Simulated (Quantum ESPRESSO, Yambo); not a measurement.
Two runs on GaN (honeycomb monolayer).

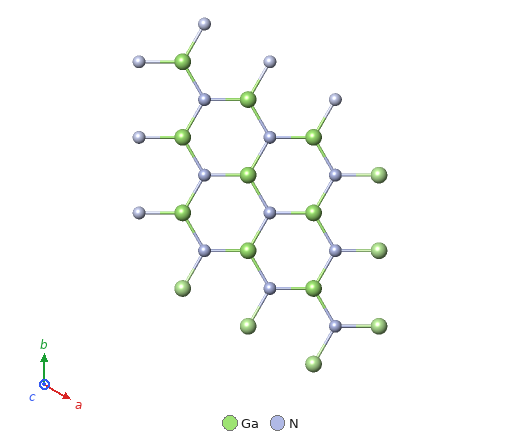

The structure (gallium green, nitrogen light blue). 3×3×1 cells are drawn. Some periodic images of atoms are drawn too.

The cell holds 2 atoms: 1 Ga and 1 N. Cell: a = 3.213 Å, b = 3.213 Å, c = 14.000 Å, α = 90.0°, β = 90.0°, γ = 120.0°. Vacuum lies along c.

```xyz
2
Lattice="3.2129 0.0000 0.0000 -1.6064 2.7824 0.0000 0.0000 0.0000 14.0000" Properties=species:S:1:pos:R:3
Ga    0.0000    1.8550    7.0006
N     1.6064    0.9275    6.9994
```

The structure was relaxed with PBE. The runs that relaxed it are not among those shown.

The first (Yambo, G0W0 on PBE, norm-conserving files, 6×6×1 mesh, 67 bands, screening to 129.3 eV, Godby-Needs plasmon pole) moved the gap on the mesh from 2.17 eV to 3.93 eV.

Question: What gap does the second give (Yambo, evGW on PBE, norm-conserving files, 6×6×1 mesh, 67 bands, screening to 129.3 eV, Godby-Needs plasmon pole, carried to self-consistency)?

4.64 eV, that is +0.71 eV from the first. Updating W too weakens the screening and widens the gap further.

The norm-conserving file of at least one element keeps a d shell over frozen s and p shells of the same row. Exchange with those shells is missing from the self-energy, an error of 0.3 to 0.9 eV in cases checked, whose sign depends on which edge lies on those atoms.

The many-body steps are scalar-relativistic: spin-orbit coupling is not in them.

Wall times in the study that this comes from, which may hold more runs than are used here (PBE, GaN, 2 atoms, cutoff 72 Ry), all on 4 MPI ranks of Arm Neoverse V2, shared host:

| program | run | k-mesh | bands | runs | wall time |
| --- | --- | --- | --- | --- | --- |
| Quantum ESPRESSO's pw.x | SCF | 12×12×1 | – | 1 | 11 s |
| Quantum ESPRESSO's pw.x | states at fixed density | 6×6×1 | 67 | 1 | 7.7 s |

Each time is that of one step. Some steps read the files of earlier runs, which need not all be listed here.

[Paths, hosts, dates, memory and timing lines, banners, echoed tables and standing remarks are left out of the program output.]

[Logs are printed without paths, hosts, clocks, repeated set-up lines and the standing remarks that a program may print on its own settings, such as how far it seeks lower states.]

[Runs of the session that timed out or met a known fault of the program may be left out.]

[Hosts, paths, dates, database ids (printed as entryN), source tags and the programs' standing remarks are cut or masked in the printed files.]

[This study's Quantum ESPRESSO runs used version 7.5.]
